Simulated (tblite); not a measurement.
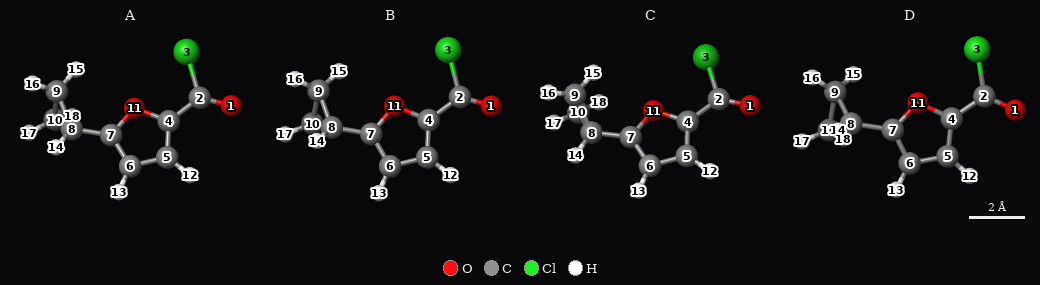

4 geometries from one relaxation of C$_{8}$H$_{7}$ClO$_{2}$, in shuffled order. A ball-and-stick model, seen face on.

Theory: GFN2-xTB geometry optimisation, gas phase (tblite). 

Order the frames from highest to lowest energy.

Answer. D, B, A, C. They are steps 0, 61, 71, 123, at +8.99 kcal/mol, +2.29 kcal/mol, +1.06 kcal/mol relative to the last. The largest moves after the best rigid fit, 1.45 Å, are those of Cl3 and H18. Largest moves by element: H 1.45 Å, Cl 1.44 Å, C 0.79 Å, O 0.60 Å. Some distances before and after: C7–C8 1.545 → 1.460 Å, O1–C2 1.244 → 1.193 Å, C2–Cl3 1.744 → 1.777 Å, C5–C6 1.418 → 1.399 Å. Among the angles between lasting bonds that change: O1–C2–C4 121.7° → 127.8°, C6–C7–C8 125.2° → 130.3°, C8–C7–O11 124.1° → 119.4°. Groups turn about C7–C8 by about 75°. The energy falls by 8.99 kcal/mol in 123 geometry steps.
